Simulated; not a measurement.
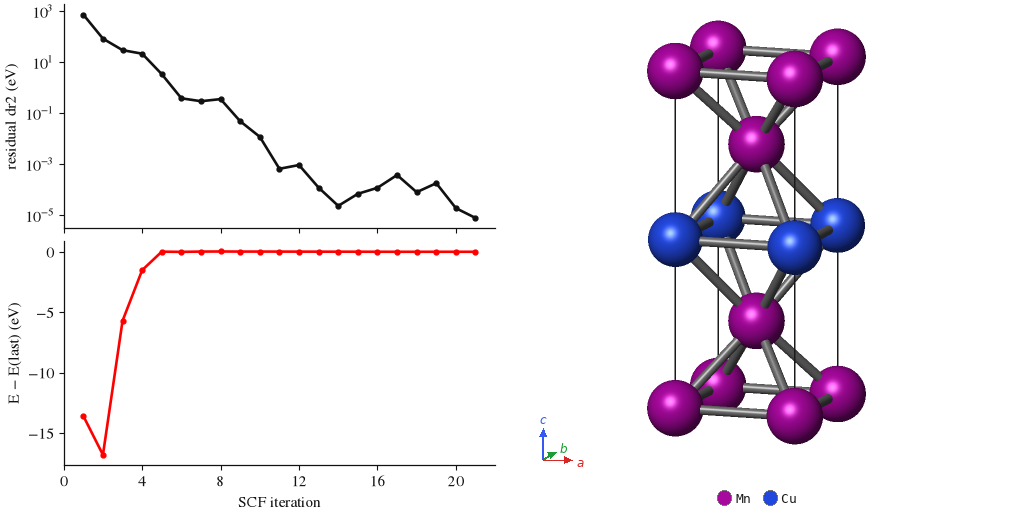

Beside the plot: the structure in its conventional cell.

The plot shows the SCF iterations of a calculation: density residual dr2, Harris–Foulkes energy less its last value. dr2 is the charge part; the magnetisation has a residual of its own.

Mn3Cu (4 atoms in the cell), run with an electronic-structure code.

```
crystal:
  lattice:
    - [2.6093652898, 0.0, 0.0]
    - [0.0, 2.6093652898, 0.0]
    - [0.0, 0.0, 7.0593752833]
  atoms:
    - { symbol: Mn, position: [0.0, 0.0, 0.0], spin: -2.16 }
    - { symbol: Mn, position: [0.5, 0.5, 0.7619877473], spin: 2.72 }
    - { symbol: Mn, position: [0.5, 0.5, 0.2380122527], spin: 2.72 }
    - { symbol: Cu, position: [0.0, 0.0, 0.5], spin: 0.15 }
kpoints:
  mp_grid: { grid: [18, 18, 8] }
hamiltonian:
  xc: pbe
  dispersion: d4
  pseudopotentials: { kind: nc, accuracy: standard }
scf:
  occupations: { method: gaussian, width: 0.1 }
  lower_state_search: standard
output:
  forces: true
  eigenvalues: true
  stress: true
magnetization:
  spin_polarized: true
```

Launched with:
```bash
dft run input.yaml --threads 1 --pin off --max-ram 2560MiB --backend cpu --events-out ev --progress --plain --runs-dir out
```

How did this run end?

It was still iterating, at step 21, when the time limit ended it. The residual is still falling at the last step (down to 8 × 10⁻⁶). The program keeps the magnetisation out of the quasi-Newton mixer until iteration 14 and then restarts the mixer with it.

What is the residual at the start and at the end?

It starts near 700 and ends near 8 × 10⁻⁶ eV.

Timing: the run behind this (4 atoms in its input) was stopped at its time limit after 6.8 min of wall time on one thread of Intel Xeon Platinum 8488C (Sapphire Rapids), with a peak memory of 2.3 GiB. The host was shared with other jobs. The program was a development build.
